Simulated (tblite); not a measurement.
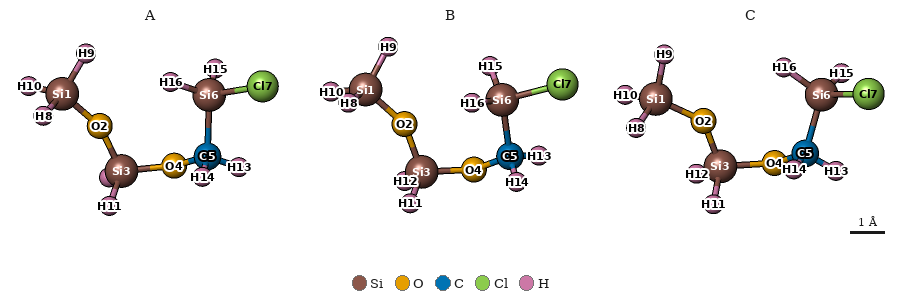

3 geometries from one relaxation of CH₉ClO₂Si₃, in shuffled order. Style: ball-and-stick. Shown at a tilt.

Computed with GFN2-xTB geometry optimisation, gas phase in tblite. 

Order the frames from highest to lowest energy.

C, A, B. They are steps 0, 98, 178, at +36.4 kJ/mol, +2.19 kJ/mol relative to the last. Over 178 geometry steps the energy falls by 36.4 kJ/mol. H15 moves most after the best rigid fit: 1.67 Å. By element the largest moves are H 1.67 Å, Si 0.70 Å, Cl 0.52 Å, O 0.23 Å, C 0.23 Å. Near-neighbour distances that change, for instance: Si3–O4 1.669 → 1.607 Å, Si1–O2 1.666 → 1.620 Å, C5–Si6 1.873 → 1.914 Å, Si6–H16 1.497 → 1.459 Å. Bond angles that change, for instance: Si1–O2–Si3 137.8° → 152.2°, Si3–O4–C5 120.1° → 131.7°, O4–Si3–H12 109.2° → 100.4°. Among other motions, groups turn about O4–C5 by about 40°.

Timing: the GFN2-xTB geometry optimisation behind this (16 atoms in its input) needed 2.9 s on one thread of Intel Xeon Platinum 8259CL, with a peak memory of 0.18 GiB. The host was shared with other jobs.
